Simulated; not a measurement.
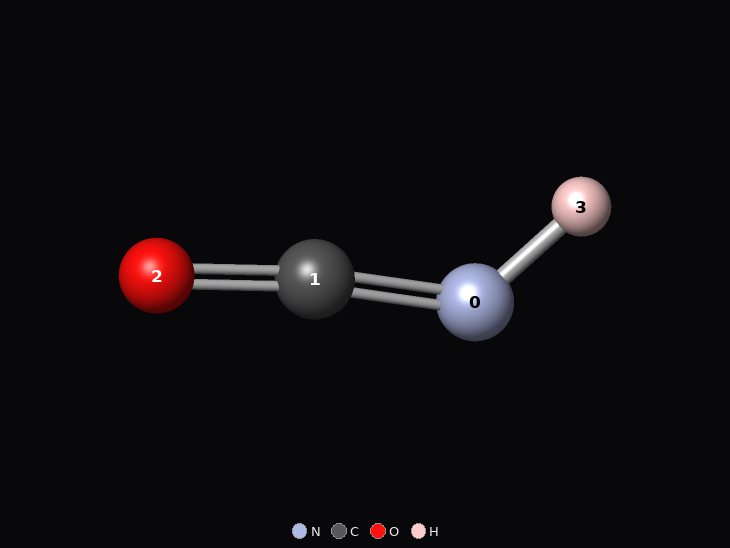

The picture shows the input geometry. Atoms are numbered from 0, in the order of the input.

The calculation was set up as follows.

```yaml
crystal:
  periodic: [false, false, false]
  atoms:
    - {symbol: N, position_ang: [0.505030, -0.390765, -0.422590]}
    - {symbol: C, position_ang: [-0.462255, 0.160752, 0.046404]}
    - {symbol: O, position_ang: [-1.461805, 0.645235, 0.383364]}
    - {symbol: H, position_ang: [1.419030, -0.415222, -0.007178]}
basis:
  gaussian: {orbitals: def2-SVP}
hamiltonian: {xc: {name: PBE}, dispersion: d4}
md: {timestep: 1 fs, n_steps: 50, ensemble: nvt_nose_hoover, temperature: 1500, initial_velocities: maxwell_boltzmann, seed: 353}
```

It was started with:

```sh
dft run in.yaml --threads 2 --pin off --events-out ev --progress --plain --max-ram 32768MiB --backend cpu
```

What the program printed (its end):

```
mean field -4581.50976328 eV, -168.3673783418 hartree, gradient 8.6e-6 eV, S^2 0.000000; 0 other end points of the search recorded, 0 dependent functions left out
the calculation of the forces begins
reference -4581.50978005 eV, -168.3673789578 hartree; 11, 11 occupied and 36, 36 virtual orbitals, 531 factors
md step    49: t =    49.00 fs  T =   505.4 K  F+E_penalty+E_count = -4581.54865886 eV  E_kin = 0.130652 eV  conserved = -4581.44116872 eV  (29 SCF iters, 3 dispersion substeps)
these checks for a lower state are left out or cut short: starts, cluster_reference, orbital_swaps, neighbouring_geometries, increment
531 factors; their error is unknown
mean field -4581.51643847 eV, -168.3676236504 hartree, gradient 7.9e-6 eV, S^2 0.000000; 0 other end points of the search recorded, 0 dependent functions left out
the calculation of the forces begins
reference -4581.51645502 eV, -168.3676242584 hartree; 11, 11 occupied and 36, 36 virtual orbitals, 531 factors
531 factors; their error is unknown
mean field -4581.51643847 eV, -168.3676236504 hartree, gradient 1.1e-5 eV, S^2 0.000000; 1 other end points of the search recorded, 0 dependent functions left out
the calculation of the forces begins
reference -4581.51645502 eV, -168.3676242584 hartree; 11, 11 occupied and 36, 36 virtual orbitals, 531 factors
md step    50: t =    50.00 fs  T =   532.8 K  F+E_penalty+E_count = -4581.55532689 eV  E_kin = 0.137731 eV  conserved = -4581.44141034 eV  (24 SCF iters, 3 dispersion substeps)
Total energy: -4581.55534344 eV, -168.3690533815 hartree
Atom 0 at     0.563008    -0.298777    -0.431675 Å, force     2.075913    -1.738884    -0.046675 eV/Å
Atom 1 at    -0.464425     0.150984     0.019694 Å, force    -1.982571     1.230721     0.346840 eV/Å
Atom 2 at    -1.464427     0.615783     0.397220 Å, force    -1.055074     0.667431     0.351209 eV/Å
Atom 3 at     0.680868    -1.109625     0.217401 Å, force     0.961731    -0.159268    -0.651374 eV/Å
Dipole moment:     0.103276    -0.279757     0.177714 e Å
```

The run converged.

Run time: the run behind this (4 atoms in its input) took 25 s on 2 threads (processor not recorded). The program was a development build.
